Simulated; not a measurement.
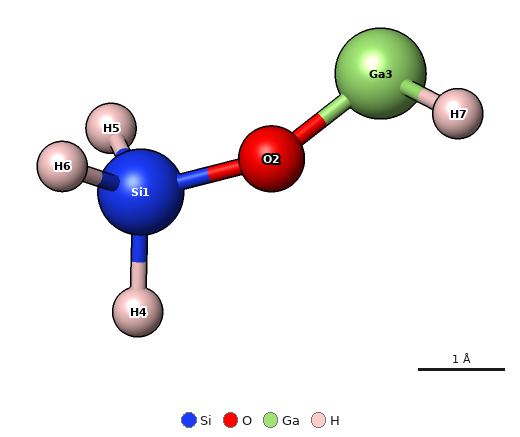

Figure 1. The structure as given in the input (ball-and-stick view, seen at a tilt; atoms are numbered from 1 in the order of the input). Sticks mark near contacts.

# Frequency calculation of GaSiH4O

The run: frequency calculation of GaSiH4O, multiplicity 2, SMILES [SiH3][O][GaH]. Method and program: HF/STO-3G, UHF.

The geometry was optimised with HF/STO-3G. Figures and captions count atoms from 1; the log counts them from 0 in places.

**The input**
```yaml
crystal:
  periodic: [false, false, false]
  atoms:
    - symbol: Si
      position_ang: [-0.849377, 0.543868, -0.233684]
    - symbol: O
      position_ang: [0.386762, -0.402730, 0.315859]
    - symbol: Ga
      position_ang: [1.955711, -0.800389, -0.072428]
    - symbol: H
      position_ang: [-1.964854, -0.293846, -0.517500]
    - symbol: H
      position_ang: [-0.462386, 1.244550, -1.411226]
    - symbol: H
      position_ang: [-1.191832, 1.473796, 0.788359]
    - symbol: H
      position_ang: [2.125976, -1.765151, 1.130520]
basis:
  gaussian:
    orbitals: STO-3G
magnetization:
  spin_polarized: true
  initial_magnetization: 1
hamiltonian:
  xc: hf
phonons:
  temperatures:
    t_min: 298.15
    t_max: 298.15
    t_step: 1
```

Hardware: 1 thread of Intel Xeon (Granite Rapids), 16 GiB of memory available, shared host.

Command:
```bash
dft run in.yaml --threads 1 --pin off --max-ram 3480MiB --events-out events.jsonl --progress --plain --runs-dir runs
```

**Log**
```
Functional definition: HF
  name "HF"
  exchange = exact_x
  correlation = 0
434 factors; integrals over basis functions are off by at most 1.4e-5 eV
mean field evaluation 1: about -61568.4318 eV, gradient 1.6e1 eV
mean field evaluation 2: about -61568.4785 eV, gradient 1.6e1 eV
mean field evaluation 4: about -61571.1946 eV, gradient 4.4e0 eV
mean field evaluation 8: about -61571.3598 eV, gradient 4.1e0 eV
mean field evaluation 16: about -61573.7115 eV, gradient 3.7e-3 eV
mean field evaluation 32: about -61573.6736 eV, gradient 7.6e-2 eV
mean field evaluation 64: about -61573.4956 eV, gradient 7.1e-2 eV
mean field evaluation 96: about -61573.5576 eV, gradient 3.5e-1 eV
mean field evaluation 128: about -61573.6439 eV, gradient 4.3e-2 eV
mean field evaluation 160: about -61573.6950 eV, gradient 1.5e-1 eV
mean field evaluation 192: about -61568.4103 eV, gradient 1.6e1 eV
mean field evaluation 224: about -61564.7141 eV, gradient 1.1e1 eV
mean field -61573.71142755 eV, -2262.7921588018 hartree, gradient 7.3e-8 eV, S^2 0.751312; 3 other end points of the search recorded, 0 dependent functions left out
the calculation of the forces begins
reference -61573.71142755 eV, -2262.7921588018 hartree; 29, 28 occupied and 7, 8 virtual orbitals, 434 factors
these checks for a lower state are left out or cut short: stability, starts, cluster_reference, orbital_swaps, neighbouring_geometries, increment
434 factors; integrals over basis functions are off by at most 1.4e-5 eV
mean field -61573.71125166 eV, -2262.7921523378 hartree, gradient 1.4e-6 eV, S^2 0.751310; 0 other end points of the search recorded, 0 dependent functions left out
[... from here on the field's lines of each further geometry are left out, up to the last ...]
the calculation of the forces begins
reference -61573.71139458 eV, -2262.7921575900 hartree; 29, 28 occupied and 7, 8 virtual orbitals, 434 factors
these checks for a lower state are left out or cut short: stability, starts, cluster_reference, orbital_swaps, neighbouring_geometries, increment
434 factors; integrals over basis functions are off by at most 1.4e-5 eV
mean field -61573.71139255 eV, -2262.7921575156 hartree, gradient 1.0e-6 eV, S^2 0.751313; 0 other end points of the search recorded, 0 dependent functions left out
the calculation of the forces begins
reference -61573.71139255 eV, -2262.7921575156 hartree; 29, 28 occupied and 7, 8 virtual orbitals, 434 factors
Total energy: -61573.71142755 eV, -2262.7921588018 hartree
Atom 0 at    -0.849377     0.543868    -0.233684 Å, force    -0.001690     0.000245     0.000625 eV/Å
Atom 1 at     0.386762    -0.402730     0.315859 Å, force     0.000830    -0.000550     0.000326 eV/Å
Atom 2 at     1.955711    -0.800389    -0.072428 Å, force     0.000182     0.000119    -0.000401 eV/Å
Atom 3 at    -1.964854    -0.293846    -0.517500 Å, force     0.000126    -0.000646    -0.000896 eV/Å
Atom 4 at    -0.462386     1.244550    -1.411226 Å, force    -0.000136     0.000269    -0.000226 eV/Å
Atom 5 at    -1.191832     1.473796     0.788359 Å, force     0.000739     0.000778     0.000180 eV/Å
Atom 6 at     2.125976    -1.765151     1.130520 Å, force    -0.000050    -0.000215     0.000392 eV/Å
Dipole moment:    -0.404966     0.130066     0.063198 e Å
Vibrations: 75.26 158.21 292.73 528.68 867.70 884.80 1020.14 1170.59 1214.18 1219.56 1221.49 2201.03 2861.60 2909.68 2910.08 cm⁻¹, zero-point energy 1.211060 eV
```

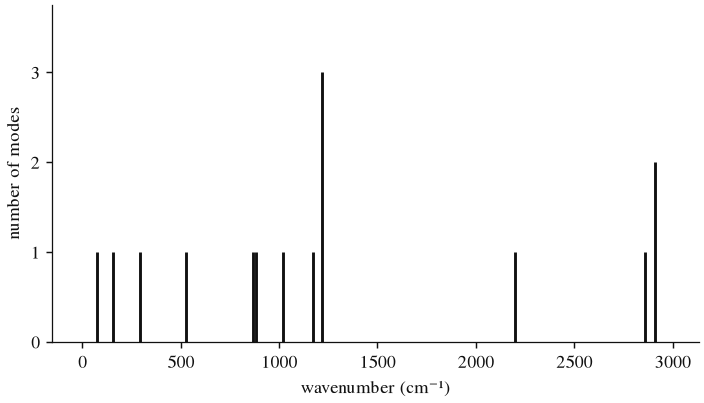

Figure 2. Harmonic vibrational wavenumbers from the force constants; neighbouring modes closer than 13 cm⁻¹ are counted in one stick. 15 modes from 75 to 2910 cm⁻¹, none imaginary.

**Summary**

| quantity | value |
| --- | --- |
| outcome | converged |
| total energy | −2262.792159 hartree |
| basis functions | 36 |
| largest force | 0.002 eV/Å |
| ⟨S²⟩ | 0.751 |
| zero-point energy | 0.044506 hartree |
| dipole moment | 2.07 D |
| wavenumbers, lowest and highest | 75 and 2910 cm⁻¹ |
| wall time | 25 s |
| peak memory | 0.11 GiB |
